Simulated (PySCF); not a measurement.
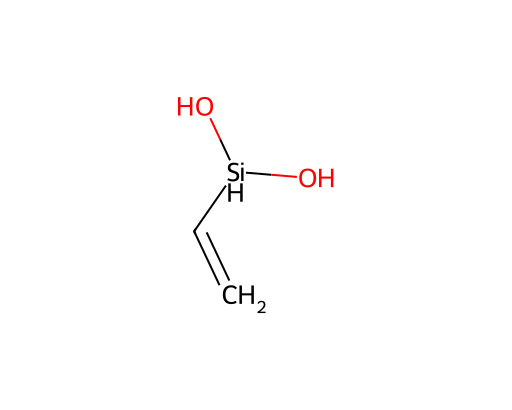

Structural formula above. The computed structure is the end point of a PBE0-D3(BJ)/def2-SVP optimisation. No frequency run is at hand to confirm it as a minimum.

What does the molecule look like in three dimensions?

The molecule is C2H6O2Si. As SMILES it reads `C=C[SiH](O)O`. It has no ring. Among its groups: alkene, Si–H bond, Si–O bond. This geometry has C1 symmetry. Coordination: 2 C trigonal planar; 1 Si tetrahedral; 2 O bent.

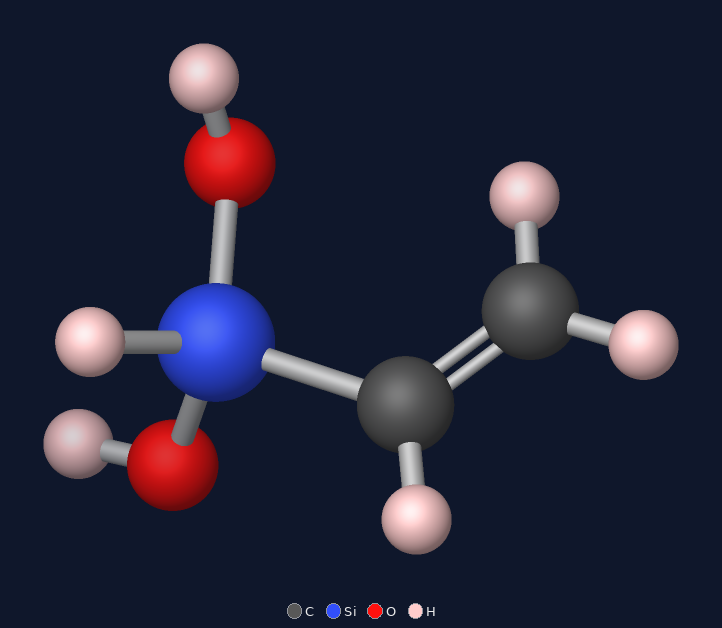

Time and hardware: the PBE0-D3(BJ)/def2-SVP geometry optimisation behind this (11 atoms in its input) took 31 s on one thread of Arm Neoverse V1, with a peak memory of 0.43 GiB. The host was shared, so the time is rough.
